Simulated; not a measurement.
Input of the run:

```
crystal:
  lattice:
    - [0.0, 3.6632763342, 3.6632763342]
    - [7.3265526684, 3.6632763342, 3.6632763342]
    - [7.3265526684, 7.3265526684, 0.0]
  atoms:
    - { symbol: Pa, position: [0.0, 0.0, 0.0], spin: 2.0 }
    - { symbol: Br, position: [0.25, 0.25, 0.0] }
    - { symbol: Br, position: [0.75, 0.75, 0.0] }
    - { symbol: Pa, position: [0.0, 0.0, 0.5], spin: -2.0 }
    - { symbol: Br, position: [0.25, 0.25, 0.5] }
    - { symbol: Br, position: [0.75, 0.75, 0.5] }
basis:
  ecutwfc: 420
  ecutrho_ratio: 4
kpoints:
  mp_grid: { grid: [3, 3, 3] }
hamiltonian:
  xc: pbe
  hubbard: { sites: [{ species: Pa, l: f, u_eff: 3.0 }] }
scf:
  occupations: { method: gaussian, width: 0.05 }
output:
  forces: true
  stress: true
  eigenvalues: true
  populations: true
  hubbard: { sites: [{ species: Pa, l: f }] }
magnetization:
  spin_polarized: true
```

How will the Pa f shell be filled?

Counting eigenvalues over 0.6 as filled, Pa (atom A) has 2 filled f states (f²), 2 up and 0 down; the eigenvalues sum to 2.1; Pa (atom B) has 2 filled f states (f²), 0 up and 2 down; the eigenvalues sum to 2.1. The small eigenvalues come from mixing with neighbours' orbitals.

The structure was built from a prototype or by substitution, so it need not be a known phase. The k mesh is coarse for this system. Spin-orbit coupling is left out, which matters for Pa. Open shells can settle in several states, and this one need not be the lowest.

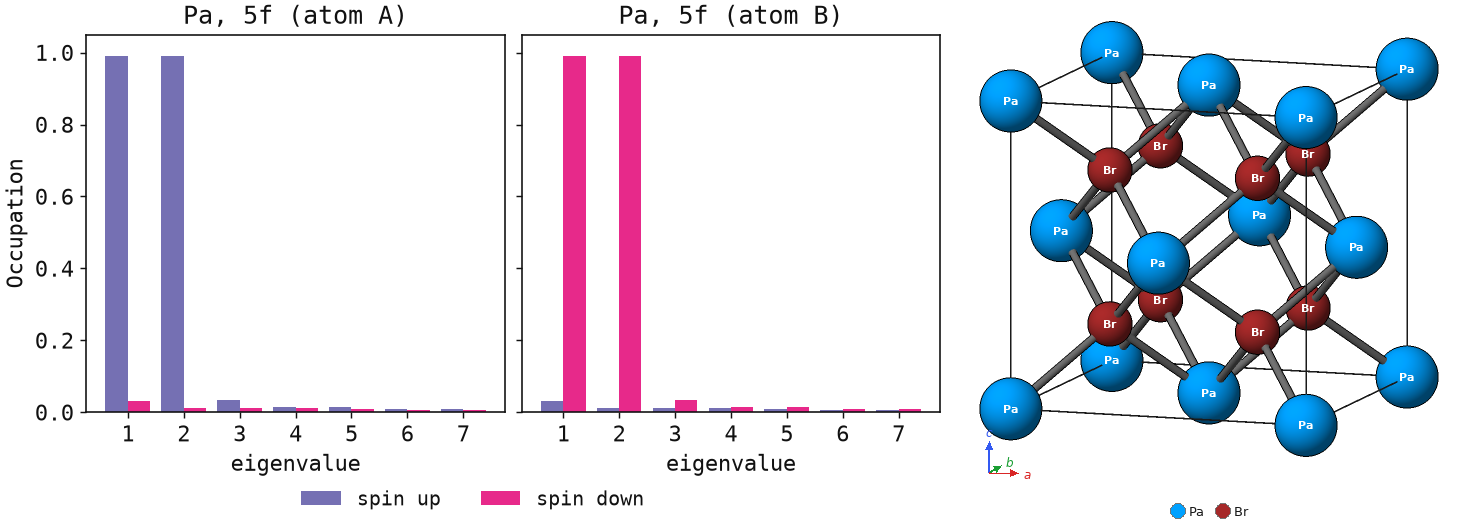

Eigenvalues of the local occupation matrix of the f shell, one panel for each unlike atom (Löwdin-orthogonalised atomic projectors). The structure is drawn too.

(Drawn from a calculation with the program.)

Run time: a run of the PBE+U single point behind this (6 atoms in its input) took 7.9 s (wall time) on 2 threads of Intel Xeon Platinum 8259CL (Skylake/Cascade Lake), with a peak memory of 0.59 GiB. Command: `dft run input.yaml --threads 2 --pin off --max-ram 3072MiB --backend cpu --events-out ev --progress --plain --runs-dir out`. The host was shared with other jobs. The program was a development build.
